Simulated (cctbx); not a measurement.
# Bonding in the diffraction of CsHgF₃

CsHgF₃ in the cubic space group Pm3̄m; a = 4.646 Å. Static structure factors of the conventional cell, from a PBE density from GPAW (a 550 eV cutoff and 4 × 4 × 4 k-points), are set against those of free spherical atoms at the same places. The geometry is the one relaxed with PBE.

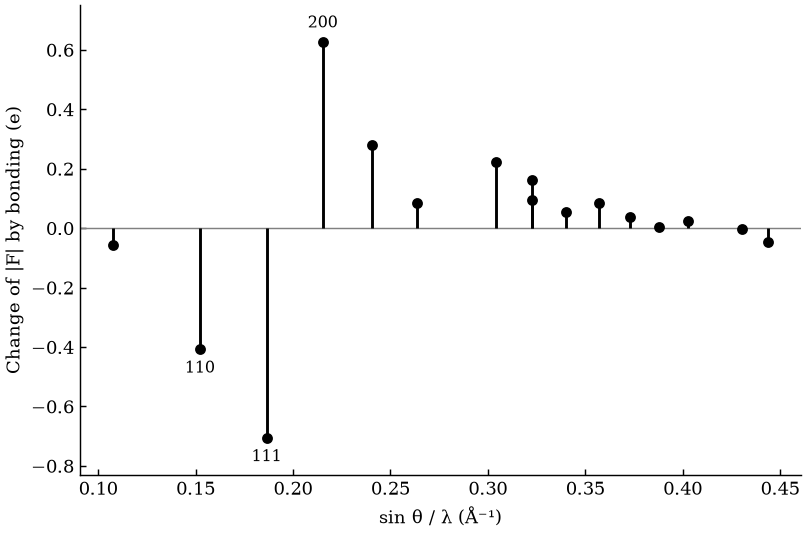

Among the reflections shown the largest change is on 111: |F| goes from 3.65 to 2.94 e, a change of −19.3 %. Past 0.30 Å⁻¹ no reflection shown changes by more than 0.23 e. The outer electrons, which bonding moves, are spread out in space, so they scatter to low angles; the compact cores rule the rest.

| reflection | d (Å) | free atoms (e) | crystal (e) | change (e) |
| --- | --- | --- | --- | --- |
| 100 | 4.646 | 33.51 | 33.45 | −0.057 |
| 110 | 3.285 | 111.68 | 111.27 | −0.408 |
| 111 | 2.683 | 3.65 | 2.94 | −0.706 |
| 200 | 2.323 | 128.89 | 129.52 | 0.626 |
| 210 | 2.078 | 29.37 | 29.65 | 0.280 |
| 211 | 1.897 | 97.24 | 97.32 | 0.086 |
| 220 | 1.643 | 112.38 | 112.60 | 0.221 |
| 221 | 1.549 | 26.41 | 26.57 | 0.161 |

Whether CsHgF₃ takes this structure at room conditions isn't tested here.

Values given without a source come from calculations.

Wall times in the study that this comes from, which may hold more runs than are used here (CsHgF3), on shared hosts:

| program | run | level | atoms | k-mesh | cutoff | hardware | wall time |
| --- | --- | --- | --- | --- | --- | --- | --- |
| GPAW | SCF and density | PBE | 5 | 4×4×4 | 550 eV | 4 MPI ranks of Arm Neoverse V2 | 8.4 s |
| cctbx | structure factors | – | – | – | – | 1 thread of Arm Neoverse V2 | 0.24 s |

Each time is that of one step. Some steps read the files of earlier runs, which need not all be listed here.
